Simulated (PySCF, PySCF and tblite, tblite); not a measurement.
# C6H11FS: a path driven as ring inversion, and NMR exchange, part 2 of 2

PySCF and tblite. Atoms count from 0. Earlier steps stand in the parts before.

## 11. Shieldings, saddle of leg 1: B3LYP/pcSseg-1

The job: settings as JSON, then the geometry in Å.

```
{"job": {"kind": "nmr", "xc": "B3LYP", "basis": "pcSseg-1", "pop": false}, "charge": 0, "multiplicity": 1}
C      2.097184     0.634589    -0.882524
S      1.990577    -1.073587    -0.281729
C      0.257626    -1.204440     0.303642
C     -0.779325    -0.964292    -0.802008
C     -1.556204     0.310739    -0.438190
C     -0.963027     0.856055     0.864398
F     -0.210453     1.988855     0.604321
C     -0.084365    -0.247891     1.449706
H      1.336607     0.812954    -1.636110
H      1.990627     1.331779    -0.058696
H      3.083636     0.731986    -1.324412
H      0.232700    -2.239424     0.647667
H     -0.290172    -0.872116    -1.771132
H     -1.456116    -1.816349    -0.863841
H     -1.471738     1.073174    -1.212194
H     -2.613606     0.091684    -0.297847
H     -1.730729     1.192576     1.569122
H      0.809117     0.173671     1.909402
H     -0.642339    -0.779961     2.220423
```

What it wrote:

```text
coarse grid: 16048 points
cycle   1  E = -733.1177737598  dE =  8.108e-01  |g| = 5.873e-01  |ddm| = 3.844e+00
cycle   2  E = -733.0798008125  dE =  3.797e-02  |g| = 7.926e-01  |ddm| = 1.059e+00
cycle   3  E = -733.1866032704  dE = -1.068e-01  |g| = 8.589e-02  |ddm| = 5.902e-01
cycle   4  E = -733.1878357835  dE = -1.233e-03  |g| = 3.302e-02  |ddm| = 1.015e-01
cycle   5  E = -733.1880413905  dE = -2.056e-04  |g| = 8.398e-03  |ddm| = 3.126e-02
cycle   6  E = -733.1880562400  dE = -1.485e-05  |g| = 2.781e-03  |ddm| = 1.247e-02
cycle   7  E = -733.1880579154  dE = -1.675e-06  |g| = 6.424e-04  |ddm| = 3.562e-03
final grid: 149696 points
cycle   8  E = -733.2577237529  dE = -5.136e-05  |g| = 7.740e-03  |ddm| = 3.205e-02
cycle   9  E = -733.2577102259  dE =  1.353e-05  |g| = 1.133e-02  |ddm| = 1.426e-02
cycle  10  E = -733.2577371625  dE = -2.694e-05  |g| = 1.019e-03  |ddm| = 8.707e-03
cycle  11  E = -733.2577373483  dE = -1.858e-07  |g| = 2.609e-04  |ddm| = 1.212e-03
cycle  12  E = -733.2577373598  dE = -1.147e-08  |g| = 8.215e-05  |ddm| = 2.827e-04
cycle  13  E = -733.2577373614  dE = -1.563e-09  |g| = 2.393e-05  |ddm| = 1.320e-04
cycle  14  E = -733.2577373615  dE = -1.385e-10  |g| = 4.607e-06  |ddm| = 2.947e-05
converged SCF energy = -733.2577373615

GIAO shielding tensors (ppm)
atom      isotropic    diamagn.    paramagn.     s11        s22        s33       span
  0 C      165.539     250.060     -84.522    151.725    164.951    179.941     28.216
  1 S      424.699    1055.979    -631.280    240.986    386.051    647.061    406.075
  2 C      130.551     247.549    -116.998    109.118    140.918    141.615     32.497
  3 C      144.729     246.542    -101.814    101.653    158.373    174.160     72.507
  4 C      142.011     247.609    -105.598    112.334    145.116    168.583     56.249
  5 C       79.649     240.932    -161.282     45.778     77.715    115.455     69.677
  6 F      347.251     476.042    -128.791    281.702    356.914    403.137    121.435
  7 C      132.199     247.935    -115.737     96.432    143.825    156.338     59.906
  8 H       29.846      31.910      -2.065     25.807     28.755     34.975      9.168
  9 H       29.244      31.284      -2.040     24.587     28.183     34.961     10.373
 10 H       30.069      28.711       1.358     24.903     27.026     38.278     13.375
 11 H       28.689      31.467      -2.778     24.650     26.499     34.918     10.269
 12 H       29.574      30.947      -1.373     25.296     29.401     34.026      8.730
 13 H       29.387      30.181      -0.794     24.119     28.039     36.003     11.884
 14 H       29.622      30.035      -0.413     26.378     27.747     34.742      8.364
 15 H       29.695      29.530       0.165     24.462     28.114     36.511     12.048
 16 H       26.522      29.101      -2.578     22.824     26.100     30.643      7.819
 17 H       29.505      30.575      -1.070     25.887     28.579     34.049      8.162
 18 H       29.196      30.449      -1.253     24.398     27.868     35.322     10.924
```

Wall time 28 s (1 thread of Arm Neoverse V2, shared host); peak memory 0.82 GiB.

Key values: HOMO -5.95 eV, LUMO 0.57 eV; dipole 2.24 D.

## 12. Shieldings, end: B3LYP/pcSseg-1

The job: settings as JSON, then the geometry in Å.

```
{"job": {"kind": "nmr", "xc": "B3LYP", "basis": "pcSseg-1", "pop": false}, "charge": 0, "multiplicity": 1}
C      2.105487     0.461166    -1.106690
S      1.959099    -1.165184    -0.312530
C      0.243924    -1.149403     0.333384
C     -0.819424    -0.884397    -0.744357
C     -1.340205     0.523420    -0.468571
C     -1.256538     0.638676     1.051793
F     -1.201172     1.956617     1.451966
C      0.025384    -0.105071     1.434771
H      1.460841     0.511378    -1.979183
H      1.866744     1.249764    -0.399502
H      3.142747     0.548481    -1.413145
H      0.151457    -2.162439     0.727226
H     -0.415754    -0.991284    -1.749916
H     -1.630735    -1.606022    -0.634652
H     -0.690123     1.281162    -0.907767
H     -2.350760     0.678386    -0.842266
H     -2.139722     0.211863     1.540795
H      0.844770     0.614778     1.462175
H     -0.043107    -0.561782     2.420490
```

What it wrote:

```text
coarse grid: 16048 points
cycle   1  E = -733.1210367453  dE =  8.244e-01  |g| = 5.823e-01  |ddm| = 3.857e+00
cycle   2  E = -733.0895938348  dE =  3.144e-02  |g| = 7.670e-01  |ddm| = 1.134e+00
cycle   3  E = -733.1887361428  dE = -9.914e-02  |g| = 8.209e-02  |ddm| = 6.237e-01
cycle   4  E = -733.1898507436  dE = -1.115e-03  |g| = 3.351e-02  |ddm| = 1.015e-01
cycle   5  E = -733.1900661428  dE = -2.154e-04  |g| = 8.872e-03  |ddm| = 3.476e-02
cycle   6  E = -733.1900831527  dE = -1.701e-05  |g| = 2.954e-03  |ddm| = 1.357e-02
cycle   7  E = -733.1900850266  dE = -1.874e-06  |g| = 7.113e-04  |ddm| = 3.591e-03
final grid: 149696 points
cycle   8  E = -733.2584914261  dE = -5.608e-05  |g| = 7.826e-03  |ddm| = 3.752e-02
cycle   9  E = -733.2584781299  dE =  1.330e-05  |g| = 1.123e-02  |ddm| = 1.449e-02
cycle  10  E = -733.2585053608  dE = -2.723e-05  |g| = 1.131e-03  |ddm| = 9.140e-03
cycle  11  E = -733.2585055871  dE = -2.264e-07  |g| = 2.667e-04  |ddm| = 1.370e-03
cycle  12  E = -733.2585055987  dE = -1.160e-08  |g| = 9.050e-05  |ddm| = 2.964e-04
cycle  13  E = -733.2585056006  dE = -1.931e-09  |g| = 2.767e-05  |ddm| = 1.428e-04
cycle  14  E = -733.2585056008  dE = -1.908e-10  |g| = 5.183e-06  |ddm| = 3.299e-05
converged SCF energy = -733.2585056008

GIAO shielding tensors (ppm)
atom      isotropic    diamagn.    paramagn.     s11        s22        s33       span
  0 C      167.016     250.240     -83.225    152.561    165.883    182.602     30.041
  1 S      432.592    1055.851    -623.259    293.202    370.492    634.082    340.879
  2 C      135.447     248.894    -113.447    116.684    143.891    145.765     29.081
  3 C      147.023     247.903    -100.880    110.935    156.154    173.981     63.046
  4 C      143.339     248.526    -105.186    120.618    149.083    160.317     39.698
  5 C       80.852     244.008    -163.156     34.970     72.682    134.906     99.936
  6 F      376.554     472.066     -95.512    356.899    380.466    392.297     35.398
  7 C      138.693     248.527    -109.834     97.730    149.400    168.949     71.219
  8 H       29.560      31.239      -1.678     25.098     27.948     35.635     10.537
  9 H       29.565      31.626      -2.061     25.175     28.761     34.759      9.584
 10 H       29.930      28.454       1.476     24.802     26.804     38.185     13.383
 11 H       28.949      31.555      -2.605     25.026     26.781     35.041     10.015
 12 H       29.823      31.282      -1.459     25.609     29.238     34.623      9.014
 13 H       29.648      30.714      -1.067     24.817     27.829     36.297     11.480
 14 H       30.134      31.957      -1.823     27.068     30.228     33.107      6.039
 15 H       29.808      29.626       0.182     25.944     27.138     36.342     10.398
 16 H       26.642      29.749      -3.107     23.735     26.625     29.566      5.832
 17 H       29.765      31.307      -1.542     25.729     30.696     32.870      7.141
 18 H       29.082      29.972      -0.889     25.119     27.732     34.396      9.277
```

Wall time 29 s (1 thread of Arm Neoverse V2, shared host); peak memory 0.92 GiB.

This run: HOMO -6.10 eV, LUMO 0.69 eV; dipole 1.43 D.

## 13. Single-point energy, minimum 1: B3LYP/pcSseg-1

The job: settings as JSON, then the geometry in Å.

```
{"job": {"kind": "sp", "xc": "B3LYP", "basis": "pcSseg-1", "pop": false}, "charge": 0, "multiplicity": 1}
C      1.981342     0.669695    -0.997313
S      1.954675    -1.039541    -0.385052
C      0.266520    -1.229113     0.306050
C     -0.857265    -1.020429    -0.711251
C     -1.338684     0.418404    -0.521551
C     -1.013609     0.784712     0.931746
F     -0.437010     2.042281     0.981975
C     -0.034479    -0.271267     1.461976
H      1.405238     0.744898    -1.914944
H      1.605252     1.346997    -0.238678
H      3.023310     0.893878    -1.202751
H      0.298707    -2.264458     0.648611
H     -0.520574    -1.213031    -1.728777
H     -1.669034    -1.715736    -0.488690
H     -0.798660     1.104683    -1.173646
H     -2.401340     0.520737    -0.735061
H     -1.909740     0.859919     1.556183
H      0.870913     0.211067     1.831009
H     -0.481891    -0.815766     2.293020
```

What it wrote:

```text
coarse grid: 16048 points
cycle   1  E = -733.1189025239  dE =  8.141e-01  |g| = 5.863e-01  |ddm| = 3.850e+00
cycle   2  E = -733.0832820083  dE =  3.562e-02  |g| = 7.845e-01  |ddm| = 1.065e+00
cycle   3  E = -733.1873794124  dE = -1.041e-01  |g| = 8.418e-02  |ddm| = 5.884e-01
cycle   4  E = -733.1885523398  dE = -1.173e-03  |g| = 3.342e-02  |ddm| = 9.975e-02
cycle   5  E = -733.1887629856  dE = -2.106e-04  |g| = 8.653e-03  |ddm| = 3.237e-02
cycle   6  E = -733.1887789888  dE = -1.600e-05  |g| = 2.816e-03  |ddm| = 1.315e-02
cycle   7  E = -733.1887806881  dE = -1.699e-06  |g| = 6.888e-04  |ddm| = 3.531e-03
final grid: 149696 points
cycle   8  E = -733.2579517090  dE = -6.093e-05  |g| = 7.552e-03  |ddm| = 3.732e-02
cycle   9  E = -733.2579400987  dE =  1.161e-05  |g| = 1.060e-02  |ddm| = 1.378e-02
cycle  10  E = -733.2579649821  dE = -2.488e-05  |g| = 1.146e-03  |ddm| = 8.550e-03
cycle  11  E = -733.2579652104  dE = -2.283e-07  |g| = 2.777e-04  |ddm| = 1.321e-03
cycle  12  E = -733.2579652224  dE = -1.200e-08  |g| = 9.170e-05  |ddm| = 3.012e-04
cycle  13  E = -733.2579652243  dE = -1.880e-09  |g| = 2.595e-05  |ddm| = 1.438e-04
cycle  14  E = -733.2579652245  dE = -1.642e-10  |g| = 5.283e-06  |ddm| = 3.167e-05
converged SCF energy = -733.2579652245
```

It took 15 s on 1 thread of Arm Neoverse V2, shared host; peak memory 0.66 GiB.

Key values: HOMO -6.00 eV, LUMO 0.60 eV; dipole 2.00 D.

**Single-point energy, saddle of leg 2: B3LYP/pcSseg-1**

The job: settings as JSON, then the geometry in Å.

```
{"job": {"kind": "sp", "xc": "B3LYP", "basis": "pcSseg-1", "pop": false}, "charge": 0, "multiplicity": 1}
C      2.024181     0.594355    -1.031940
S      1.955427    -1.094642    -0.368068
C      0.259154    -1.209075     0.319889
C     -0.847656    -0.979448    -0.714404
C     -1.316494     0.458714    -0.509047
C     -1.111083     0.731169     0.983030
F     -0.741791     2.047949     1.182413
C      0.000048    -0.215457     1.457966
H      1.439691     0.659729    -1.945087
H      1.674608     1.304167    -0.289087
H      3.069515     0.783464    -1.254464
H      0.248244    -2.238397     0.680962
H     -0.496819    -1.161561    -1.729089
H     -1.670242    -1.668854    -0.514639
H     -0.700751     1.160184    -1.071852
H     -2.352616     0.601483    -0.811175
H     -2.033886     0.597221     1.557754
H      0.894114     0.365112     1.688463
H     -0.293645    -0.736111     2.368377
```

What it wrote:

```text
coarse grid: 16048 points
cycle   1  E = -733.1180216192  dE =  8.169e-01  |g| = 5.852e-01  |ddm| = 3.852e+00
cycle   2  E = -733.0841575092  dE =  3.386e-02  |g| = 7.778e-01  |ddm| = 1.092e+00
cycle   3  E = -733.1862479608  dE = -1.021e-01  |g| = 8.330e-02  |ddm| = 6.002e-01
cycle   4  E = -733.1873972308  dE = -1.149e-03  |g| = 3.348e-02  |ddm| = 1.002e-01
cycle   5  E = -733.1876103994  dE = -2.132e-04  |g| = 8.734e-03  |ddm| = 3.340e-02
cycle   6  E = -733.1876267702  dE = -1.637e-05  |g| = 2.885e-03  |ddm| = 1.332e-02
cycle   7  E = -733.1876285540  dE = -1.784e-06  |g| = 7.077e-04  |ddm| = 3.556e-03
final grid: 149696 points
cycle   8  E = -733.2574764462  dE = -6.374e-05  |g| = 8.439e-03  |ddm| = 3.626e-02
cycle   9  E = -733.2574610912  dE =  1.535e-05  |g| = 1.224e-02  |ddm| = 1.534e-02
cycle  10  E = -733.2574923090  dE = -3.122e-05  |g| = 1.171e-03  |ddm| = 9.523e-03
cycle  11  E = -733.2574925524  dE = -2.435e-07  |g| = 2.938e-04  |ddm| = 1.403e-03
cycle  12  E = -733.2574925670  dE = -1.459e-08  |g| = 9.689e-05  |ddm| = 3.195e-04
cycle  13  E = -733.2574925692  dE = -2.225e-09  |g| = 2.785e-05  |ddm| = 1.522e-04
cycle  14  E = -733.2574925694  dE = -1.924e-10  |g| = 5.810e-06  |ddm| = 3.465e-05
converged SCF energy = -733.2574925694
```

It took 15 s on 1 thread of Arm Neoverse V2, shared host; peak memory 0.66 GiB.

Key values: HOMO -6.05 eV, LUMO 0.62 eV; dipole 1.71 D.

## 14. Kinetics and line shapes

The job: settings as JSON, then the geometry in Å.

```
{"job": {"smiles": "CS[C@@H]1CC[C@H](F)C1", "charge": 0, "mult": 1, "motion": "ring", "what": "5-membered ring", "atoms": [2, 3, 4, 5, 7], "ring": [2, 3, 4, 5, 7], "study": "path", "level": {"kind": "nmr", "xc": "B3LYP", "basis": "pcSseg-1"}, "fields": [200, 700, 800], "first": 3, "seed": 876, "kind": "path"}, "charge": 0, "multiplicity": 1}
C      2.347511     0.334443    -0.914528
S      1.934183    -1.300139    -0.231842
C      0.180128    -1.093667     0.237924
C     -0.724399    -0.633819    -0.908660
C     -1.847161     0.129234    -0.208838
C     -1.120830     0.873538     0.907298
F     -0.537126     2.019013     0.389357
C     -0.030119    -0.086961     1.383757
H      2.125102     0.359051    -1.977798
H      1.796352     1.106548    -0.388334
H      3.413070     0.472205    -0.762092
H     -0.096460    -2.098548     0.561859
H     -0.185480     0.049253    -1.565364
H     -1.085598    -1.470418    -1.503602
H     -2.367358     0.816947    -0.873346
H     -2.568876    -0.557885     0.232868
H     -1.778970     1.221206     1.709494
H      0.881470     0.465604     1.611316
H     -0.345244    -0.596354     2.293070
```

What it wrote:

```text
stationary points (kcal/mol above the start)
  n  kind          group   xTB      DFT    lowest mode
  0  minimum      C1       0.00     0.00      46.2
  1  saddle       C1       1.60     2.52     -81.8
  2  intermediate C1       0.91     2.16      50.3
  3  saddle       C1       0.97     2.56     -33.5
  4  minimum      C1       0.84     2.10      40.0

GFN2-xTB energies: T/K, barrier G, reaction G (kcal/mol), k forward, k back (1/s)
 150.00     1.72     0.87   7.92e+09   1.48e+11
 200.00     1.82     0.87   3.14e+10   2.81e+11
 250.00     1.94     0.87   7.15e+10    4.1e+11
 298.15     2.07     0.86   1.22e+11   5.23e+11
 350.00     2.22     0.86   1.84e+11   6.32e+11
 400.00     2.39     0.85   2.49e+11   7.26e+11
 500.00     2.75     0.84   3.81e+11   8.87e+11

B3LYP/pcSseg-1 + D3(BJ) energies: T/K, barrier G, reaction G (kcal/mol), k forward, k back (1/s)
 150.00     2.88     2.13   1.36e+08   1.75e+11
 200.00     3.01     2.13   1.41e+09   3.01e+11
 250.00     3.16     2.13   5.81e+09   4.22e+11
 298.15     3.31     2.12   1.47e+10    5.3e+11
 350.00     3.48     2.12   3.02e+10   6.35e+11
 400.00     3.65     2.11    5.1e+10   7.28e+11
 500.00     4.01     2.10   1.07e+11   8.88e+11
```

Barriers by level (kcal/mol; entropies in cal/(mol K)). Zero-point and thermal terms come from xTB in every row. ΔG‡ leaves symmetry out; the rate counts one path and all 2 saddles; effective ΔG‡, where given, is the barrier that would give that rate by Eyring's equation alone:

| level | ΔE‡ | with zero-point | ΔH‡ | ΔS‡ | ΔG‡ (298 K) | ΔE of reaction | k at 298 K (1/s) | effective ΔG‡ |
| --- | --- | --- | --- | --- | --- | --- | --- | --- |
| GFN2-xTB | 1.60 | 1.58 | 1.12 | -3.2 | 2.07 | 0.84 | 1.2e+11 | 2.33 |
| B3LYP/pcSseg-1 + D3(BJ) | 2.56 | 2.64 | 2.06 | -4.2 | 3.31 | 2.10 | 1.5e+10 | 3.58 |

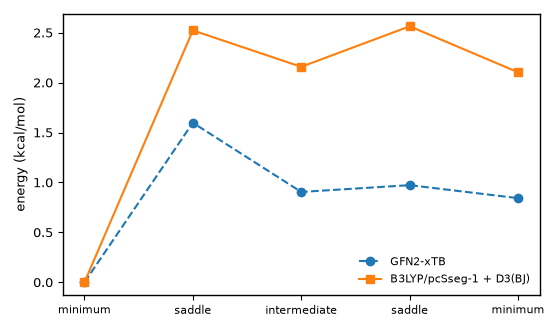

The xTB stationary points, at both levels.

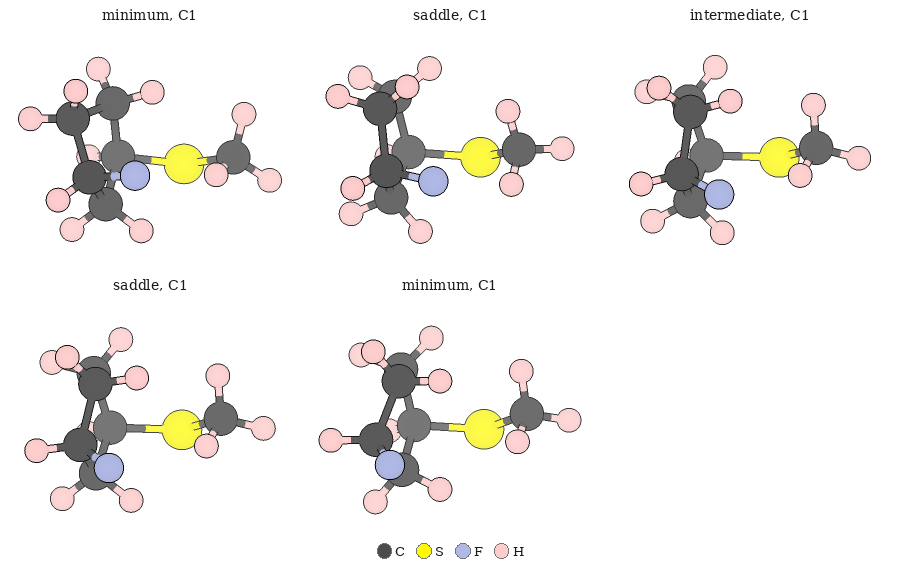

The stationary points in order.

Sites that the driver pairs across this motion, and where their lines would merge (no couplings; faster rotations or exchange between molecules can average them sooner):

| nucleus | sites: shielding (ppm) | proton frequency (MHz) | spread (Hz) | coalescence (K) | lines at 298 K |
| --- | --- | --- | --- | --- | --- |
| ¹⁹F | F6: 364.4; F6 (end): 376.6 | 800 | 9139 | not given | – |
| ¹³C | C7: 133.9; C7 (end): 138.7 | 800 | 970 | not given | – |
| ¹³C | C2: 131.7; C2 (end): 135.4 | 800 | 750 | not given | – |
| ¹H | H15: 30.39; H15 (end): 29.81 | 800 | 462 | not given | – |
| ¹³C | C3: 149.2; C3 (end): 147.0 | 800 | 432 | not given | – |
| ¹³C | C4: 141.6; C4 (end): 143.3 | 800 | 354 | not given | – |
| ¹H | H14: 29.69; H14 (end): 30.13 | 800 | 353 | not given | – |
| ¹H | H13: 29.99; H13 (end): 29.65 | 800 | 271 | not given | – |

A dash: the driver gave no coalescence for this row (it judged the minor form too scarce).

Rows that set an atom against itself at the end compare its shielding in the two forms.

## 15. What came out

This closing draws on all 2 parts.

| quantity | value |
| --- | --- |
| barrier (B3LYP/pcSseg-1 + D3(BJ)) | ΔE‡ 2.6, ΔG‡(298 K) 3.3 kcal/mol |
| barrier (GFN2-xTB) | ΔE‡ 1.6 kcal/mol |
| rate at 298 K | 1.5e+10 s⁻¹ |
| end of the path | 2.1 kcal/mol from the start |

The barrier is 2.6 kcal/mol at the DFT level (xTB: 1.6); with thermal terms and the count of paths the DFT value gives a rate of 1.5e+10 s⁻¹ at 298 K. An error of 1.4 kcal/mol changes that rate tenfold.
